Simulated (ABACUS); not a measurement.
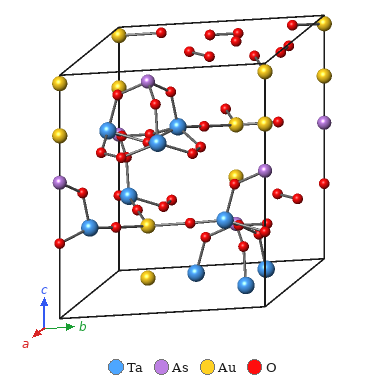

System: Ta₃AsAu₂O₁₃, space group R3m (No. 160) (cell built by us, not taken from a database). The picture shows the conventional cell.

Structure:
```yaml
crystal:
  lattice:
    - [5.24237, 3.02668, 4.14273]
    - [-5.24237, 3.02668, 4.14273]
    - [0.00000, -6.05337, 4.14273]
  atoms:
    - { symbol: Ta, position: [0.23108, 0.57229, 0.23108] }
    - { symbol: Ta, position: [0.23108, 0.23108, 0.57229] }
    - { symbol: Ta, position: [0.57229, 0.23108, 0.23108] }
    - { symbol: As, position: [0.55878, 0.55878, 0.55878] }
    - { symbol: Au, position: [0.96559, 0.96559, 0.96559] }
    - { symbol: Au, position: [0.75105, 0.75105, 0.75105] }
    - { symbol: O, position: [0.40884, 0.66762, 0.40884] }
    - { symbol: O, position: [0.40884, 0.40884, 0.66762] }
    - { symbol: O, position: [0.66762, 0.40884, 0.40884] }
    - { symbol: O, position: [0.49726, 0.01313, 0.36024] }
    - { symbol: O, position: [0.36024, 0.49726, 0.01313] }
    - { symbol: O, position: [0.01313, 0.36024, 0.49726] }
    - { symbol: O, position: [0.36024, 0.01313, 0.49726] }
    - { symbol: O, position: [0.01313, 0.49726, 0.36024] }
    - { symbol: O, position: [0.49726, 0.36024, 0.01313] }
    - { symbol: O, position: [0.10963, 0.74806, 0.10963] }
    - { symbol: O, position: [0.10963, 0.10963, 0.74806] }
    - { symbol: O, position: [0.74806, 0.10963, 0.10963] }
    - { symbol: O, position: [0.30840, 0.30840, 0.30840] }
```

How it was computed, with ABACUS 3.10.1: DFT in plane waves or numerical atomic orbitals with pseudopotentials, spinors without magnetism; energies at scaled volumes of the given cell, shape and fractions fixed, counted from the fit's minimum, third-order Birch-Murnaghan fit. Level: PBE, spin-orbit coupling, no spin polarisation.

- k mesh: 3×3×3
- occupations: Fermi–Dirac
- smearing width: 0.05 eV
- potentials: PseudoDojo NC FR 0.4 PBE stringent
- wave cutoff: 1796 eV
- density cutoff: 7184 eV
- program settings: basis DZP

Describe the result: the energy and pressure against volume. The volume takes the values 19.51, 20.34, 21.17, 22.00 Å³/atom.

A third-order Birch–Murnaghan fit gives V0 = 20.97 Å³/atom, B0 = 101 GPa and B′ = 4.4. The energy is 36.25 meV/atom at volume 19.51 Å³/atom and 14.77 meV/atom at 22.00 Å³/atom; the lowest computed point is at volume 21.17 Å³/atom (0.62 meV/atom). The pressure falls from 8.52 GPa at volume 19.51 Å³/atom to −4.38 GPa at 22.00 Å³/atom, and changes sign near 20.98 Å³/atom.

```
volume (Å³/atom)  energy (meV/atom)  pressure (GPa)
           19.51              36.25            8.52
           20.34               6.20            3.27
           21.17               0.62           -0.96
           22.00              14.77           -4.38
```

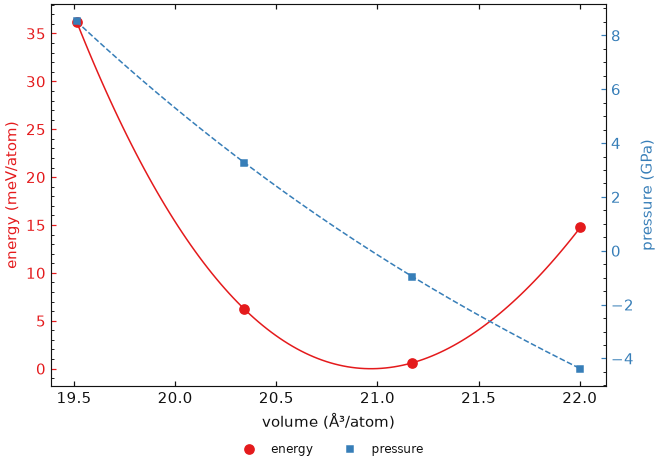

Keep in mind: home made orbitals; shape and atomic fractions are frozen while scaling, which makes layered, chain and framework solids too stiff.

Time and hardware: 4 of the runs behind this (PBE equation of state with spin-orbit coupling; inputs of 19 atoms) needed 2.1 to 2.6 min of wall time each, on 8 MPI ranks of Intel Xeon 6975P-C (Granite Rapids). The hosts were shared with other jobs.
